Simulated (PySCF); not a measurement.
# NMR shielding calculation, with input and output: C$_{5}$H$_{8}$F$_{2}$Si

System: C$_{5}$H$_{8}$F$_{2}$Si, SMILES FC(F)[SiH]1CC=CC1.
Method: GIAO BLYP/pcSseg-1 NMR shielding, non-relativistic, gas phase (PySCF 2.14.0).

The run did not end well. The geometry comes from this level: GFN2-xTB.

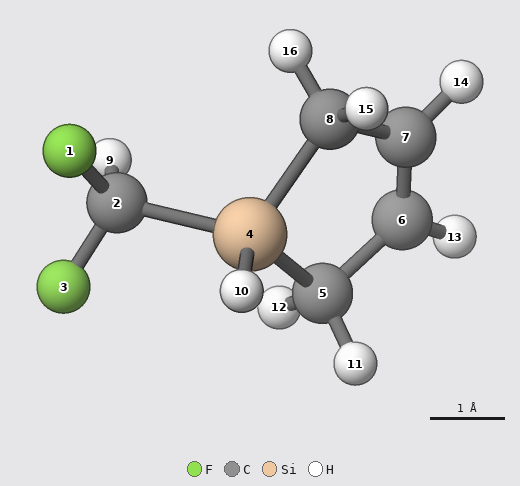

**Figure 1.** The structure (ball-and-stick view, seen at a tilt; atoms are numbered from 1 in the order of the input). Bond lengths as drawn: C–C 1.32 to 1.50 Å, C–F 1.36 Å, C–H 1.08 to 1.10 Å, C–Si 1.91 to 1.94 Å and H–Si 1.46 Å.

The input
```
{"job": {"kind": "nmr", "xc": "BLYP", "basis": "pcSseg-1", "pop": true, "scf": {"diis": false, "max_cycle": 72}}, "charge": 0, "multiplicity": 1}
F      3.006479    -0.667921     0.832066
C      2.247829    -0.068723    -0.129803
F      2.966643     1.010773    -0.551329
Si     0.545376     0.500645     0.609964
C     -0.610466     1.151189    -0.758682
C     -1.744177     0.164630    -0.764115
C     -1.719172    -0.852990     0.078354
C     -0.556834    -0.999265     1.019757
H      2.202910    -0.768096    -0.977363
H      0.845652     1.417350     1.709039
H     -0.994063     2.150723    -0.551892
H     -0.151012     1.202701    -1.747505
H     -2.553284     0.320767    -1.462323
H     -2.506492    -1.591168     0.120523
H     -0.914987    -0.995724     2.049653
H     -0.072001    -1.965948     0.871294
```

The first line tells a small driver script what to run in PySCF; the rest is the geometry in Å.

Hardware: 1 CPU thread, shared host.

Launch command:
```bash
OMP_NUM_THREADS=1 python <driver script> task.json out
```

Log
```
final grid: 134152 points
cycle   1  E = -684.1815483989  dE =  8.208e-01  |g| = 8.951e-01  |ddm| = 3.685e+00
cycle   2  E = -683.8327490284  dE =  3.488e-01  |g| = 1.607e+00  |ddm| = 1.814e+00
cycle   3  E = -682.9264371690  dE =  9.063e-01  |g| = 2.745e+00  |ddm| = 2.812e+00
cycle   4  E = -675.7501949016  dE =  7.176e+00  |g| = 5.924e+00  |ddm| = 9.844e+00
cycle   5  E = -654.4367117812  dE =  2.131e+01  |g| = 9.564e+00  |ddm| = 1.441e+01
cycle   6  E = -570.6035464089  dE =  8.383e+01  |g| = 1.662e+01  |ddm| = 3.337e+01
cycle   7  E = -288.4769638042  dE =  2.821e+02  |g| = 2.660e+01  |ddm| = 4.449e+01
cycle   8  E = -215.7396889514  dE =  7.274e+01  |g| = 2.726e+01  |ddm| = 3.701e+01
cycle   9  E = -175.1098798107  dE =  4.063e+01  |g| = 2.531e+01  |ddm| = 2.607e+01
cycle  10  E = -219.5352116265  dE = -4.443e+01  |g| = 2.765e+01  |ddm| = 2.617e+01
[... 52 cycles left out ...]
cycle  63  E = -175.2488676160  dE =  4.423e+01  |g| = 2.526e+01  |ddm| = 2.634e+01
cycle  64  E = -219.4795799252  dE = -4.423e+01  |g| = 2.769e+01  |ddm| = 2.634e+01
cycle  65  E = -175.2488676160  dE =  4.423e+01  |g| = 2.526e+01  |ddm| = 2.634e+01
cycle  66  E = -219.4795799252  dE = -4.423e+01  |g| = 2.769e+01  |ddm| = 2.634e+01
cycle  67  E = -175.2488676160  dE =  4.423e+01  |g| = 2.526e+01  |ddm| = 2.634e+01
cycle  68  E = -219.4795799252  dE = -4.423e+01  |g| = 2.769e+01  |ddm| = 2.634e+01
cycle  69  E = -175.2488676160  dE =  4.423e+01  |g| = 2.526e+01  |ddm| = 2.634e+01
cycle  70  E = -219.4795799252  dE = -4.423e+01  |g| = 2.769e+01  |ddm| = 2.634e+01
cycle  71  E = -175.2488676160  dE =  4.423e+01  |g| = 2.526e+01  |ddm| = 2.634e+01
cycle  72  E = -219.4795799252  dE = -4.423e+01  |g| = 2.769e+01  |ddm| = 2.634e+01
SCF not converged, last energy = -219.4795799252
```

What the run reported

```tsv
quantity	value
outcome	not converged
total energy	−219.479580 hartree
HOMO	−149.13 eV
LUMO	−149.04 eV
dipole moment	545.34 D
wall time	2.2 min
peak memory	0.67 GiB
```

What went wrong

Some settings of this run were drawn to be unusual or wrong. The run did not converge. At least one of its steps failed, so the values that rest on that step are not results.

Hardware used: one thread of Arm Neoverse V1. The machine was shared with other jobs.
